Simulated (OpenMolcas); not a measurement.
# Excited-state calculation of BeF$_{2}$ (part 1 of 2)

System: BeF$_{2}$, SMILES [F][Be][F].
Method: CASSCF/ANO-RCC-VDZ, DKH2 (OpenMolcas 26.06).

The geometry comes from this level: GFN2-xTB.

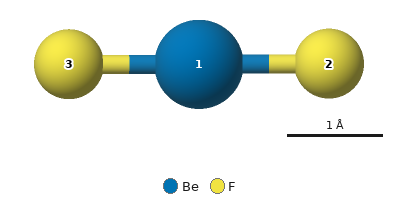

Fig. 1: The structure as given in the input (ball-and-stick view, seen at a tilt; atoms are numbered from 1 in the order of the input). Sticks mark near contacts.

### Input file
```
&GATEWAY
 Coord
 3
 angstrom
 Be      -0.002860      -0.001640      -0.000220
 F       -0.015000      -0.019520       1.368760
 F        0.017860       0.021150      -1.368540
 Basis = ANO-RCC-VDZ
 Group = NoSym

&SEWARD

&RASSCF
 FileOrb = $CurrDir/step2.RasOrb
 Spin = 1
 Nactel = 2 0 0
 Inactive = 10
 Ras2 = 2
 CIRoot = 3 3 1
 OrbListing = Nothing

&RASSI
 NrOfJobIphs = 1 all
```

Machine: 1 thread of Arm Neoverse V2, 24 GiB of memory available, shared host.

Launched with:
```bash
export MOLCAS_MEM=1860
pymolcas step13.input > step13.log
```

### What the program printed
```
--- Start Module: gateway ---

                                              &GATEWAY

                       available to each process: 1.9 GB of memory, 1 thread

++    Symmetry information:
      ---------------------

                    Character Table for C1

                             E
                    a        1  x, y, xy, Rz, z, xz, Ry, yz, Rx, I
--

++    Basis set information:
      ----------------------

      Basis set label: BE.ANO-RCC...3S2P.

      Electronic valence basis set:
      ------------------
      Associated Effective Charge   4.000000 au
      Associated Actual Charge      4.000000 au
      Nuclear Model: Point charge

      Shell  nPrim  nBasis  Cartesian Spherical Contaminant
         s      14       3        X
         p       9       2        X

      Basis set label: F.ANO-RCC...3S2P.

      Electronic valence basis set:
      ------------------
      Associated Effective Charge   9.000000 au
      Associated Actual Charge      9.000000 au
      Nuclear Model: Point charge

      Shell  nPrim  nBasis  Cartesian Spherical Contaminant
         s      14       3        X
         p       9       2        X
--

++    Molecular structure info:
      -------------------------

                    ************************************************
                    **** Cartesian Coordinates / bohr, angstrom ****
                    ************************************************

     Center  Label                x              y              z                     x              y              z
        1      BE1             -0.005405      -0.003099      -0.000416             -0.002860      -0.001640      -0.000220
        2      F2              -0.028346      -0.036887       2.586582             -0.015000      -0.019520       1.368760
        3      F3               0.033751       0.039968      -2.586166              0.017860       0.021150      -1.368540

                    ***************************************
                    *    InterNuclear Distances / bohr    *
                    ***************************************

               1 BE1           2 F2            3 F3
    1 BE1      0.000000
    2 F2       2.587320        0.000000
    3 F3       2.586405        5.173691        0.000000

                    *******************************************
                    *    InterNuclear Distances / angstrom    *
                    *******************************************

               1 BE1           2 F2            3 F3
    1 BE1      0.000000
    2 F2       1.369151        0.000000
    3 F3       1.368667        2.737799        0.000000

                    **************************************
                    *    Valence Bond Angles / degree    *
                    **************************************
                          Atom centers                 Phi
                      2 F2       1 BE1      3 F3       179.59
--

            Nuclear Potential Energy             43.48908121 au

--- Stop Module: gateway /rc=_RC_ALL_IS_WELL_ ---

--- Start Module: seward ---

                                              &SEWARD

                       available to each process: 1.9 GB of memory, 1 thread

               SEWARD will generate:
                  Multipole Moment integrals up to order  2
                  Kinetic Energy integrals
                  Nuclear Attraction integrals (point charge)
                  One-Electron Hamiltonian integrals
                  Velocity integrals
                  Relativistic Douglas-Kroll-Hess integrals:
                    - Parametrization         : EXP
                    - DKH order of Hamiltonian: 2
                    - DKH order of Properties : 0
                         - multipole moment operators
                         - electric potential operators
                         - contact operators
                  Orbital angular momentum around (  0.0011   0.0007   0.0001 )
                  Velocity quadrupole around (  0.0011   0.0007   0.0001 )
                  Atomic mean-field integrals
                  Two-Electron Repulsion integrals

                   Integrals are discarded if absolute value <: 1.00E-14
                   Integral cutoff threshold is set to       <: 1.00E-16

            Nuclear Potential Energy             43.48908121 au

      Basis set specifications :
      Symmetry species         a
      Basis functions           27

--- Stop Module: seward /rc=_RC_ALL_IS_WELL_ ---

--- Start Module: rasscf ---

                                              &RASSCF

                       available to each process: 1.9 GB of memory, 1 thread

      Header of the ONEINT file:
      --------------------------

      OrdInt status: non-squared

      Cartesian coordinates in angstrom:
      -----------------------------------------------------
      No.  Label        X            Y            Z
      -----------------------------------------------------
       1   BE1       -0.00286000  -0.00164000  -0.00022000
       2   F2        -0.01500000  -0.01952000   1.36876000
       3   F3         0.01786000   0.02115000  -1.36854000
      -----------------------------------------------------
      Nuclear repulsion energy =   43.48908121

++    Wave function specifications:
      -----------------------------

      Number of closed shell electrons          20
      Number of electrons in active shells       2
      Max number of holes in RAS1 space          0
      Max nr of electrons in RAS3 space          0
      Number of inactive orbitals               10
      Number of active orbitals                  2
      Number of secondary orbitals              15
      Spin quantum number                      0.0
      State symmetry                             1
--

++    Orbital specifications:
      -----------------------

      Symmetry species                           1
                                                 a
      Frozen orbitals                            0
      Inactive orbitals                         10
      Active orbitals                            2
      RAS1 orbitals                              0
      RAS2 orbitals                              2
      RAS3 orbitals                              0
      Secondary orbitals                        15
      Deleted orbitals                           0
      Number of basis functions                 27
--

++    CI expansion specifications:
      ----------------------------

      Number of CSFs                             3
      Number of spin combinations                3
      Number of determinants                     4
      Number of root(s) required                 3
      Root chosen for geometry opt.              3
      CI roots used                              1     2     3
      weights                                0.333 0.333 0.333
      highest root included in the CI            3
      max. size of the explicit Hamiltonian      3
--

++    Optimization specifications:
      ----------------------------

      RASSCF algorithm: Conventional
      Maximum number of macro iterations       200
      Maximum number of SX iterations          100
      Threshold for RASSCF energy            1.000E-08
      Threshold for max MO rotation          1.000E-01
      Threshold for max BLB element          1.000E-04
      Level shift parameter                  5.000E-01
      Make Quasi-Newton update
--

      The MO-coefficients are taken from the file:
      step2.RasOrb
      Title: RASSCF average (pseudo-natural) orbitals

      Total molecular charge    0.00

      ************************************************************************************************************************
      *                                            Wave function control section                                             *
      ************************************************************************************************************************

                                         RASSCF iterations: Energy and convergence statistics
                                         ----------------------------------------------------

          iter iter root      energy       change     param      element    value   shift minimum  type update hh:mm:ss
 Nr of preliminary CI iterations:   1
        1   1    3    0  -213.37115006    0.00E+00  -2.64E-05    6  11 1  2.18E-05   0.20   0.00    SX    NO    0:00:00
        2   1    3    0  -213.37115006   -2.56E-09   2.42E-05    6  11 1  2.00E-05   0.20   0.00    SX    NO    0:00:00
        3   1    3    0  -213.37115006   -1.57E-09  -2.24E-05    6  11 1  1.85E-05   0.20   0.00    SX    NO    0:00:00
        4   1    3    0  -213.37115006   -1.17E-09   2.05E-05    6  11 1  1.69E-05   0.20   0.00    SX    NO    0:00:00
      Convergence after  4 iterations
        5   1    3    0  -213.37115007   -9.32E-10   2.05E-05    6  11 1  1.56E-05   0.20   0.00    SX    NO    0:00:00

      ************************************************************************************************************************
                                                      Wave function printout:
                       occupation of active orbitals, and spin coupling of open shells (u,d: Spin up or down)
      ************************************************************************************************************************

      Note: transformation to natural orbitals
      has been made, which may change the order of the CSFs.

      printout of CI-coefficients larger than  0.05 for root  1
      energy=    -213.827225
      conf/sym  11     Coeff  Weight
             1  20   0.61758 0.38141
             2  ud  -0.69059 0.47692
             3  02   0.37639 0.14167

      printout of CI-coefficients larger than  0.05 for root  2
      energy=    -213.438875
      conf/sym  11     Coeff  Weight
             1  20  -0.68648 0.47126
             2  ud  -0.23976 0.05748
             3  02   0.68648 0.47126

      printout of CI-coefficients larger than  0.05 for root  3
      energy=    -212.847350
      conf/sym  11     Coeff  Weight
             1  20   0.38384 0.14733
             2  ud   0.68235 0.46560
             3  02   0.62215 0.38707

      Natural orbitals and occupation numbers for root  1
      sym 1:   1.999928   0.000072

      Natural orbitals and occupation numbers for root  2
      sym 1:   1.000005   0.999995

      Natural orbitals and occupation numbers for root  3
      sym 1:   0.000072   1.999928

      ************************************************************************************************************************
      *                                                    Final results                                                     *
      ************************************************************************************************************************

++    Final optimization conditions:
      ------------------------------

      Average CI energy                            -213.37115007
      RASSCF energy for state  3                   -212.84735047
      Super-CI energy                                -0.00000000
      RASSCF energy change                           -0.00000000
      Max change in MO coefficients              -1.331E-05
      Max non-diagonal density matrix element     2.048E-05
      Maximum BLB matrix element                  1.558E-05
      (orbital pair   6,  11 in symmetry   1)
      Norm of electronic gradient            3.948E-01
--

      Final state energy(ies):
      ------------------------

::    RASSCF root number  1 Total energy:   -213.82722493
::    RASSCF root number  2 Total energy:   -213.43887479
::    RASSCF root number  3 Total energy:   -212.84735047
      Von Neumann Entropy (Root   1) =  0.00058

      Mulliken population analysis for root number:  1
      -----------------------------------------------

++    Molecular charges:
      ------------------
```

Time and hardware: the OpenMolcas run behind this (3 atoms in its input) took 2.6 s (wall time) on one thread of Arm Neoverse V2. The machine was shared, so the time is rough.
